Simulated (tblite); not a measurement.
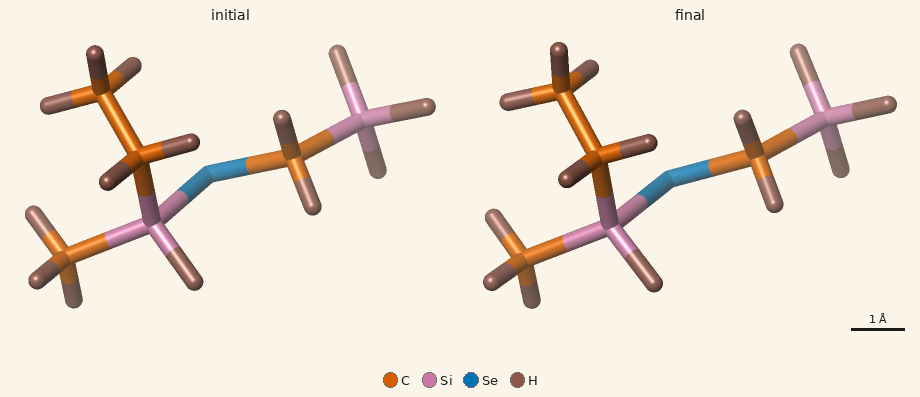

The structure of C₄H₁₄SeSi₂ before (left) and after (right) a relaxation, at one scale.

Style: stick. Shown at a tilt.

These are results of GFN2-xTB geometry optimisation, gas phase (tblite 0.8.0), not measurements. 

What changed between the two?

An H atom moves most after the best rigid fit: 0.16 Å. Largest moves by element: H 0.16 Å, Se 0.11 Å, Si 0.10 Å, C 0.07 Å. Some distances before and after: C–Se 1.938 → 1.973 Å, C–Si 1.872 → 1.906 Å, C–H 1.119 → 1.089 Å, C–Si 1.888 → 1.914 Å. Bond angles that change, for instance: Si–Se–C 92.5° → 96.7°, Se–C–H 110.3° → 106.7°, H–C–H 110.8° → 107.6°. After 61 geometry steps the energy has fallen by 19.4 kJ/mol.

Cost: the GFN2-xTB geometry optimisation behind this (21 atoms in its input) took 0.97 s on one thread of Arm Neoverse N1, with a peak memory of 0.18 GiB. The host was shared with other jobs, which can slow a run.
